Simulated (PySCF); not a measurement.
CH2B2F4: NMR shielding calculation

System: CH2B2F4 (bis(difluoroboryl)methane), SMILES FB(F)CB(F)F.
Method: GIAO PBE0/pcSseg-1 NMR shielding, non-relativistic, gas phase (PySCF 2.14.0).

The geometry comes from this level: PBE0-D3(BJ)/ma-def2-SVP. Figures and captions count atoms from 1; the log counts them from 0 in places.

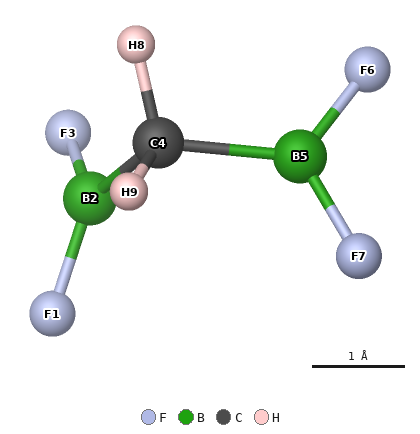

Fig. 1: The structure (ball-and-stick view, seen at a tilt; atoms are numbered from 1 in the order of the input). Bond lengths as drawn: B–C 1.56 Å, B–F 1.32 Å and C–H 1.10 Å.

Summary:

- outcome: converged
- total energy: −488.122393 hartree
- HOMO: −10.52 eV
- LUMO: −0.73 eV
- dipole moment: 1.82 D
- isotropic shielding, F: 230.5 to 232.3 ppm
- isotropic shielding, B: 72.2 to 72.2 ppm
- isotropic shielding, C: 181.7 ppm
- isotropic shielding, H: 30.3 ppm
- hardware: 1 CPU thread, shared host
- wall time: 6.7 s
- peak memory: 0.7 GiB

The input:
```
{"job": {"kind": "nmr", "xc": "PBE0", "basis": "pcSseg-1", "pop": false}, "charge": 0, "multiplicity": 1}
F      0.094788    -1.575012     1.639852
B      0.128797    -0.307686     1.261926
F     -0.277549     0.581919     2.152029
C      0.601288     0.121327    -0.161478
B     -0.604284     0.208931    -1.148283
F     -1.264769     1.339196    -1.336890
F     -1.033144    -0.844388    -1.825962
H      1.069915     1.114584    -0.092078
H      1.315774    -0.625126    -0.538442
```

The first line tells a small driver script what to run in PySCF; the rest is the geometry in Å.

Run as:
```bash
OMP_NUM_THREADS=1 python <driver script> task.json out
```

Output:
```
coarse grid: 8848 points
cycle   1  E = -487.9490089898  dE =  7.949e-01  |g| = 8.545e-01  |ddm| = 2.619e+00
cycle   2  E = -487.8583942405  dE =  9.061e-02  |g| = 1.201e+00  |ddm| = 9.568e-01
cycle   3  E = -488.0653671250  dE = -2.070e-01  |g| = 7.732e-02  |ddm| = 5.534e-01
cycle   4  E = -488.0666185430  dE = -1.251e-03  |g| = 2.367e-02  |ddm| = 6.117e-02
cycle   5  E = -488.0667473235  dE = -1.288e-04  |g| = 2.027e-03  |ddm| = 1.553e-02
cycle   6  E = -488.0667480734  dE = -7.499e-07  |g| = 2.158e-04  |ddm| = 1.603e-03
final grid: 90784 points
cycle   7  E = -488.1223876635  dE = -7.391e-05  |g| = 5.325e-03  |ddm| = 1.578e-02
cycle   8  E = -488.1223873381  dE =  3.254e-07  |g| = 5.385e-03  |ddm| = 6.086e-03
cycle   9  E = -488.1223931223  dE = -5.784e-06  |g| = 2.764e-04  |ddm| = 3.164e-03
cycle  10  E = -488.1223931289  dE = -6.574e-09  |g| = 2.058e-04  |ddm| = 2.481e-04
cycle  11  E = -488.1223931362  dE = -7.274e-09  |g| = 3.281e-05  |ddm| = 1.137e-04
cycle  12  E = -488.1223931364  dE = -2.061e-10  |g| = 6.142e-06  |ddm| = 2.630e-05
```

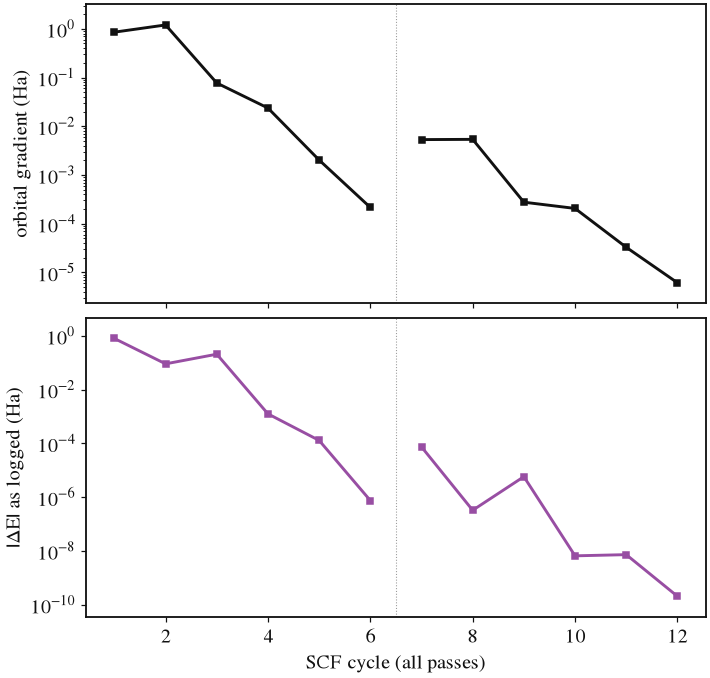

Fig. 2: Convergence of the self-consistent field: orbital gradient and size of the energy change against the SCF cycle. The dotted line marks the change from a coarse to the final integration grid. The first 6 cycles use a coarse grid, the final grid takes over at cycle 7, and the field converges after 12 cycles in all.

```
converged SCF energy = -488.1223931364

GIAO shielding tensors (ppm)
atom      isotropic    diamagn.    paramagn.     s11        s22        s33       span
  0 F      231.762     468.111    -236.349     48.153    291.469    355.664    307.511
  1 B       72.216     193.486    -121.270     48.033     79.476     89.139     41.107
  2 F      231.375     468.311    -236.936     46.861    290.375    356.890    310.030
  3 C      181.672     261.621     -79.949    162.018    184.133    198.863     36.846
  4 B       72.164     193.497    -121.333     47.967     79.428     89.095     41.128
  5 F      230.527     468.147    -237.620     46.641    290.465    354.475    307.835
  6 F      232.300     468.268    -235.969     47.718    291.519    357.662    309.943
  7 H       30.306      31.503      -1.196     27.105     27.785     36.029      8.924
  8 H       30.337      31.468      -1.130     27.107     27.790     36.115      9.007
```

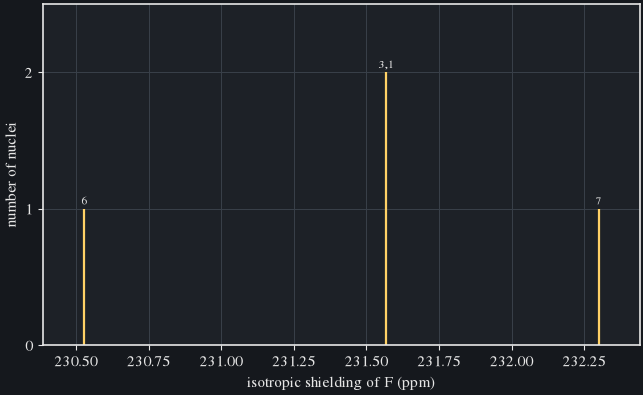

Fig. 3: Isotropic shieldings of the fluorine nuclei in this fixed geometry, labelled by atom number; shielding grows to the right, so chemical shift grows to the left. The least shielded is F6 (230.5 ppm), the most shielded F7 (232.3 ppm).

Hardware used: one thread of Arm Neoverse V2. The machine was shared with other jobs.
